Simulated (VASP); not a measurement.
**Potential calculation, with input and output: GaP**

System: GaP (F-43m, 2 atoms in the cell).
Method: Kohn-Sham DFT of a periodic cell, PBE, VASP PAW PBE potentials, recommended, no spin polarisation (VASP 6.6.1).

The structure was built on a prototype by a generator; it need not be a known phase.

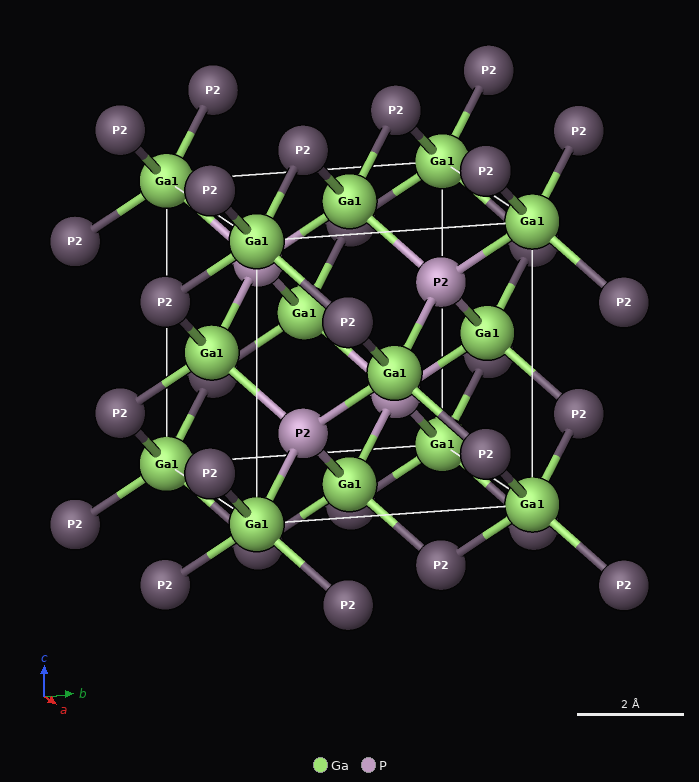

Figure 1. The input geometry (ball-and-stick view of the cell 4 times as large as that of the calculation, set on its symmetry axes, seen slightly off an axis; neighbours outside the cell are drawn fainter; atoms are numbered from 1 in the order of the input).

Summary:

- outcome: converged
- space group (tolerance 0.01 Å): F-43m (216)
- electrons treated: 18
- free energy: −9.1276 eV
- Fermi energy of the self-consistent step: 4.444 eV
- gap on the k-point mesh: 1.58 eV
- pressure: 0.04 GPa
- largest force (length of the vector): under 0.001 eV/Å
- hardware: 4 threads of Intel Xeon (Granite Rapids), 64 GiB of memory available, shared host
- wall time: 7.3 s (CPU time 25 s)
- peak memory: 0.16 GiB

INCAR:
```
SYSTEM = GaP
PREC = Accurate
ENCUT = 520
EDIFF = 1E-7
ISMEAR = 0
SIGMA = 0.02
LREAL = .FALSE.
LASPH = .TRUE.
NELM = 100
ALGO = Fast
ISIF = 2
LWAVE = .FALSE.
LCHARG = .TRUE.
GGA = PE
LVHAR = .TRUE.
KPAR = 4
```

KPOINTS:
```
regular mesh
0
G
  10 10 10
  0 0 0
```

POSCAR:
```
GaP                                     
1.0
   -0.0000000000      2.7526352706      2.7526352706
    2.7526352706     -0.0000000000      2.7526352706
    2.7526352706      2.7526352706     -0.0000000000
  Ga              P             
     1     1
Direct
     0.0000000000000000    0.0000000000000000    0.0000000000000000
     0.2500000000000000    0.2500000000000000    0.2500000000000000
```

Run as:
```bash
cat potpaw_PBE.64/Ga_d/POTCAR potpaw_PBE.64/P/POTCAR > POTCAR
mpirun -np 4 vasp_std > vasp.out
```

OSZICAR:
```
N       E                     dE             d eps       ncg     rms          rms(c)
DAV:   1     0.834431404185E+02    0.83443E+02   -0.93203E+03  1230   0.198E+03
DAV:   2    -0.292952514130E+01   -0.86373E+02   -0.83217E+02  1357   0.339E+02
DAV:   3    -0.927133667831E+01   -0.63418E+01   -0.63169E+01  1537   0.770E+01
DAV:   4    -0.938522620463E+01   -0.11389E+00   -0.11385E+00  1489   0.114E+01
DAV:   5    -0.938773374746E+01   -0.25075E-02   -0.25074E-02  1584   0.141E+00    0.411E+00
RMM:   6    -0.914977478762E+01    0.23796E+00   -0.35771E-01  1707   0.557E+00    0.256E+00
RMM:   7    -0.912725692129E+01    0.22518E-01   -0.18085E-01  1652   0.220E+00    0.112E+00
RMM:   8    -0.912686979291E+01    0.38713E-03   -0.21801E-02  1776   0.174E+00    0.177E-01
RMM:   9    -0.912738308114E+01   -0.51329E-03   -0.56664E-03  1849   0.803E-01    0.641E-02
RMM:  10    -0.912756640653E+01   -0.18333E-03   -0.94179E-04  1973   0.321E-01    0.326E-02
RMM:  11    -0.912760246459E+01   -0.36058E-04   -0.20744E-04  1870   0.137E-01    0.973E-03
RMM:  12    -0.912760724403E+01   -0.47794E-05   -0.52444E-05  1951   0.688E-02    0.483E-03
RMM:  13    -0.912760815249E+01   -0.90846E-06   -0.77313E-06  1947   0.321E-02    0.106E-03
RMM:  14    -0.912760848877E+01   -0.33628E-06   -0.28498E-06  1912   0.164E-02    0.166E-03
RMM:  15    -0.912760851510E+01   -0.26324E-07   -0.48471E-07  1497   0.802E-03
   1 F= -.91276085E+01 E0= -.91276085E+01  d E =-.105126E-13
```

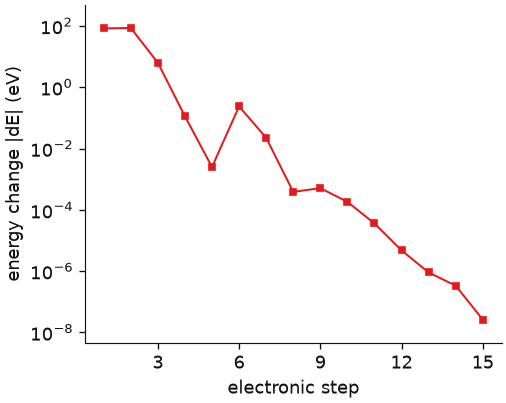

Figure 2. Convergence of the self-consistent field: energy change |dE| against the electronic step. It takes 15 electronic steps. The density is held fixed in the first few steps, and dE rises again when its update begins.

Parts of OUTCAR:
```
SYSTEM = GaP
   PREC = Accurate
   ENCUT = 520
   EDIFF = 1E-7
   ISMEAR = 0
   LREAL = .FALSE.
   LASPH = .TRUE.
   NELM = 100
   ISIF = 2
   GGA = PE

 ion  position               nearest neighbor table
   1  0.000  0.000  0.000-   2 2.38   2 2.38   2 2.38   2 2.38
   2  0.250  0.250  0.250-   1 2.38   1 2.38   1 2.38   1 2.38

  LATTYP: Found a face centered cubic cell.
 ALAT       =     5.5052705412

  Lattice vectors:

 A1 = (   0.0000000000,   2.7526352706,   2.7526352706)
 A2 = (   2.7526352706,   0.0000000000,   2.7526352706)
 A3 = (   2.7526352706,   2.7526352706,   0.0000000000)

Analysis of symmetry for initial positions (statically):
=====================================================================
 Subroutine PRICEL returns:
 Original cell was already a primitive cell.

 Routine SETGRP: Setting up the symmetry group for a
 face centered cubic supercell.

 Subroutine GETGRP returns: Found 24 space group operations
 (whereof 24 operations were pure point group operations)
 out of a pool of 48 trial point group operations.

The static configuration has the point symmetry T_d .

Analysis of symmetry for dynamics (positions and initial velocities):
=====================================================================
 Subroutine PRICEL returns:
 Original cell was already a primitive cell.

 Routine SETGRP: Setting up the symmetry group for a
 face centered cubic supercell.

 Subroutine GETGRP returns: Found 24 space group operations
 (whereof 24 operations were pure point group operations)
 out of a pool of 48 trial point group operations.

The dynamic configuration has the point symmetry T_d .

 Subroutine INISYM returns: Found 24 space group operations
 (whereof 24 operations are pure point group operations),
 and found     1 'primitive' translations

----------------------------------------------------------------------------------------

                                     Primitive cell

  volume of cell :      41.7134

  direct lattice vectors                    reciprocal lattice vectors
     0.000000000  2.752635271  2.752635271    -0.181644116  0.181644116  0.181644116
     2.752635271  0.000000000  2.752635271     0.181644116 -0.181644116  0.181644116
     2.752635271  2.752635271  0.000000000     0.181644116  0.181644116 -0.181644116

  length of vectors
     3.892814132  3.892814132  3.892814132     0.314616838  0.314616838  0.314616838

  position of ions in fractional coordinates (direct lattice)
     0.000000000  0.000000000  0.000000000
     0.250000000  0.250000000  0.250000000

  ion indices of the primitive-cell ions
   primitive index   ion index
                 1           1
                 2           2

----------------------------------------------------------------------------------------

 KPOINTS: regular mesh

Automatic generation of k-mesh.
 Grid dimensions read from file:
 generate k-points for:   10   10   10

 Generating k-lattice:

  Cartesian coordinates                     Fractional coordinates (reciprocal lattice)
    -0.018164412  0.018164412  0.018164412     0.100000000  0.000000000  0.000000000
     0.018164412 -0.018164412  0.018164412     0.000000000  0.100000000  0.000000000
     0.018164412  0.018164412 -0.018164412     0.000000000  0.000000000  0.100000000

  Length of vectors
     0.031461684  0.031461684  0.031461684

  Shift w.r.t. Gamma in fractional coordinates (k-lattice)
     0.000000000  0.000000000  0.000000000

 Subroutine IBZKPT returns following result:
 ===========================================

 Found     47 irreducible k-points:

 Following reciprocal coordinates:
            Coordinates               Weight
  0.000000  0.000000  0.000000      1.000000
  0.100000  0.000000  0.000000      8.000000
  0.200000  0.000000  0.000000      8.000000
  0.300000  0.000000  0.000000      8.000000
  0.400000  0.000000  0.000000      8.000000
  0.500000  0.000000  0.000000      4.000000
  0.100000  0.100000  0.000000      6.000000
  0.200000  0.100000  0.000000     24.000000
  0.300000  0.100000  0.000000     24.000000
  0.400000  0.100000  0.000000     24.000000
  0.500000  0.100000  0.000000     24.000000
 -0.400000  0.100000  0.000000     24.000000
 -0.300000  0.100000  0.000000     24.000000
 -0.200000  0.100000  0.000000     24.000000
 -0.100000  0.100000  0.000000     12.000000
  0.200000  0.200000  0.000000      6.000000
  0.300000  0.200000  0.000000     24.000000
  0.400000  0.200000  0.000000     24.000000
  0.500000  0.200000  0.000000     24.000000
 -0.400000  0.200000  0.000000     24.000000
 -0.300000  0.200000  0.000000     24.000000
 -0.200000  0.200000  0.000000     12.000000
  0.300000  0.300000  0.000000      6.000000
  0.400000  0.300000  0.000000     24.000000
 [... further k-points ...]
   k-points           NKPTS =     47   k-points in BZ     NKDIM =     47   number of bands    NBANDS=     13
   number of dos      NEDOS =    301   number of ions     NIONS =      2
   total plane-waves  NPLWV =  27000
   dimension x,y,z NGX =    30 NGY =   30 NGZ =   30
   dimension x,y,z NGXF=    60 NGYF=   60 NGZF=   60
   ions per type =               1   1
   NGX,Y,Z   is equivalent  to a cutoff of  12.81, 12.81, 12.81 a.u.
   NGXF,Y,Z  is equivalent  to a cutoff of  25.62, 25.62, 25.62 a.u.
 SYSTEM =  GaP
   PREC   = accura    normal or accurate (medium, high low for compatibility)
   ISTART =      0    job   : 0-new  1-cont  2-samecut
   ICHARG =      2    charge: 1-file 2-atom 10-const
   ISPIN  =      1    spin polarized calculation?
   LNONCOLLINEAR =      F non collinear calculations
   LSORBIT =      F    spin-orbit coupling
   LASPH  =      T    aspherical Exc in radial PAW
   ENCUT  =  520.0 eV  38.22 Ry    6.18 a.u.   7.24  7.24  7.24*2*pi/ulx,y,z
   NELM   =    100;   NELMIN=  2; NELMDL= -5     # of ELM steps
   EDIFF  = 0.1E-06   stopping-criterion for ELM
   LREAL  =      F    real-space projection
   EDIFFG = 0.1E-05   stopping-criterion for IOM
   NSW    =      0    number of steps for IOM
   IBRION =     -1    ionic relax: 0-MD 1-quasi-New 2-CG
   NFREE  =      0    steps in history (QN), initial steepest desc. (CG)
   ISIF   =      2    stress and relaxation
   ISYM   =      2    0-nonsym 1-usesym 2-fastsym
   POTIM  = 0.5000    time-step for ionic-motion
   TEBEG  =    0.0;   TEEND  =   0.0 temperature during run
   PSTRESS=    0.0 pullay stress
   NELECT =      18.0000    total number of electrons
   NUPDOWN=      -1.0000    fix difference up-down
   EMIN   =  10.00;   EMAX   =-10.00  energy-range for DOS
   EFERMI =   0.00;   METHOD = LEGACY
   ISMEAR =     0;   SIGMA  =   0.02  broadening in eV -4-tet -1-fermi 0-gaus
   EFERMI_NEDOS =   21; number of points for ismear=-14 and -15
   IALGO  =     68    algorithm
   IMIX   =      4    mixing-type and parameters
     AMIX     =   0.40;   BMIX     =  1.00
     AMIX_MAG =   1.60;   BMIX_MAG =  1.00
  volume/ion in A,a.u.               =      20.86       140.75
  Fermi-wavevector in a.u.,A,eV,Ry     =   1.237106  2.337792 20.822789  1.530432
  Thomas-Fermi vector in A             =   2.371687
   LORBIT       =      0    0 simple, 1 ext, 2 COOP (PROOUT), +10 PAW based schemes
   GGA     = PE    functional components
   LHFCALC =     F    Hartree Fock is set to
   AEXX    =    0.0000 exact exchange contribution
   IVDW    =     0    specifies the selected vdW correction
   LEPSILON=     F    determine dielectric tensor
   LRPA    =     F    only Hartree local field effects (RPA)
 non-spin polarized calculation
 RMM-DIIS sequential band-by-band and
 Gauss-broadening in eV      SIGMA  =   0.02
  energy-cutoff  :      520.00
  volume of cell :       41.71
 maximum number of plane-waves:      1158
 NGX is ok and might be reduce to    30
   NGX = 15   NGY = 15   NGZ = 15

 number of electron      18.0000003 magnetization

 Free energy of the ion-electron system (eV)
  ---------------------------------------------------
  ext. energy  EPLUGINS =         0.00000000
  ---------------------------------------------------
  free energy    TOTEN  =        -9.12760852 eV

  energy without entropy =       -9.12760852  energy(sigma->0) =       -9.12760852

 E-fermi :   4.4436     XC(G=0):  -9.6973     alpha+bet :-10.5513

 val. band max:        4.3500386982   @ k =   0.0000   0.0000   0.0000
 cond. band min:       5.9294951416   @ k =   0.0000   0.0000   0.0000
 fundamental gap:      1.5794564434
 Fermi energy:         4.4436174448

 k-point     1 :       0.0000    0.0000    0.0000
  band No.  band energies     occupation
      1     -10.1527      2.00000
      2     -10.1527      2.00000
      3     -10.1527      2.00000
      4     -10.0618      2.00000
      5     -10.0618      2.00000
      6      -7.9200      2.00000
      7       4.3500      2.00000
      8       4.3500      2.00000
      9       4.3500      2.00000
     10       5.9295      0.00000
     11       8.2463      0.00000
     12       8.2463      0.00000
     13       8.2463      0.00000

 k-point     2 :       0.1000    0.0000    0.0000
  band No.  band energies     occupation
      1     -10.1605      2.00000
      2     -10.1499      2.00000
      3     -10.1499      2.00000
      4     -10.0619      2.00000
      5     -10.0619      2.00000
      6      -7.7950      2.00000
      7       3.1596      2.00000
      8       4.2032      2.00000
      9       4.2032      2.00000
     10       6.5557      0.00000
     11       8.4742      0.00000
     12       8.4742      0.00000
     13       8.5298      0.00000

 k-point     3 :       0.2000    0.0000    0.0000
  band No.  band energies     occupation
      1     -10.1797      2.00000
      2     -10.1431      2.00000
      3     -10.1431      2.00000
      4     -10.0614      2.00000
      5     -10.0614      2.00000
      6      -7.4327      2.00000
      7       1.3960      2.00000
      8       3.8826      2.00000
      9       3.8826      2.00000
     10       6.5547      0.00000
     11       8.9202      0.00000
     12       8.9202      0.00000
     13       9.7653      0.00000

 k-point     4 :       0.3000    0.0000    0.0000
  band No.  band energies     occupation
      1     -10.2018      2.00000
      2     -10.1361      2.00000
      3     -10.1361      2.00000
      4     -10.0595      2.00000
      5     -10.0595      2.00000
      6      -6.8797      2.00000
      7      -0.2599      2.00000
      8       3.5662      2.00000
      9       3.5662      2.00000
     10       6.2460      0.00000
     11       9.1530      0.00000
     12       9.1530      0.00000
     13      11.3296      0.00000

 k-point     5 :       0.4000    0.0000    0.0000
  band No.  band energies     occupation
      1     -10.2185      2.00000
      2     -10.1316      2.00000
      3     -10.1316      2.00000
      4     -10.0566      2.00000
      5     -10.0566      2.00000
      6      -6.2673      2.00000
      7      -1.5625      2.00000
      8       3.3510      2.00000
      9       3.3510      2.00000
     10       6.0136      0.00000
     11       9.1232      0.00000
     12       9.1232      0.00000
     13      12.4123      0.00000

 [... the levels of 18 k-points are left out ...]

 k-point    24 :       0.4000    0.3000    0.0000
  band No.  band energies     occupation
      1     -10.2390      2.00000
      2     -10.1095      2.00000
      3     -10.1077      2.00000
      4     -10.0835      2.00000
      5     -10.0471      2.00000
      6      -6.0212      2.00000
      7      -0.9599      2.00000
      8       1.8615      2.00000
      9       2.1932      2.00000
     10       6.4205      0.00000
     11       7.4708      0.00000
     12      11.8332      0.00000
     13      12.3308      0.00000

 [... further k-points ...]

------------------------ aborting loop because EDIFF is reached ----------------------------------------

  FORCE on cell =-STRESS in cart. coord.  units (eV):
  Direction    XX          YY          ZZ          XY          YZ          ZX
  --------------------------------------------------------------------------------------
  -------------------------------------------------------------------------------------
  Total        0.0116232      0.0116232      0.0116232     -0.0000000     -0.0000000      0.0000000
  in kB        0.4464370      0.4464370      0.4464370     -0.0000000     -0.0000000      0.0000000
  external PRESSURE =       0.4464370 kB  Pullay stress =       0.0000000 kB

 VOLUME and BASIS-vectors are now :
 -----------------------------------------------------------------------------
  energy-cutoff  :      520.00
  volume of cell :       41.71
      direct lattice vectors                 reciprocal lattice vectors
     0.000000000  2.752635271  2.752635271    -0.181644116  0.181644116  0.181644116
     2.752635271  0.000000000  2.752635271     0.181644116 -0.181644116  0.181644116
     2.752635271  2.752635271  0.000000000     0.181644116  0.181644116 -0.181644116

 POSITION                                       TOTAL-FORCE (eV/Angst)
 -----------------------------------------------------------------------------------
      0.00000      0.00000      0.00000         0.000000      0.000000      0.000000
      1.37632      1.37632      1.37632        -0.000000     -0.000000     -0.000000
 -----------------------------------------------------------------------------------
    total drift:                                0.000002      0.000002      0.000002

  FREE ENERGIE OF THE ION-ELECTRON SYSTEM (eV)
  ---------------------------------------------------
  free  energy   TOTEN  =        -9.1276085151 eV

  energy  without entropy=       -9.1276085151  energy(sigma->0) =       -9.12760852
```

CONTCAR:
```
GaP
   1.00000000000000
     0.0000000000000000    2.7526352705999999    2.7526352705999999
     2.7526352705999999    0.0000000000000000    2.7526352705999999
     2.7526352705999999    2.7526352705999999    0.0000000000000000
  Ga              P
     1     1
Direct
     0.0000000000000000    0.0000000000000000    0.0000000000000000
     0.2500000000000000    0.2500000000000000    0.2500000000000000

  0.00000000E+00  0.00000000E+00  0.00000000E+00
  0.00000000E+00  0.00000000E+00  0.00000000E+00
```
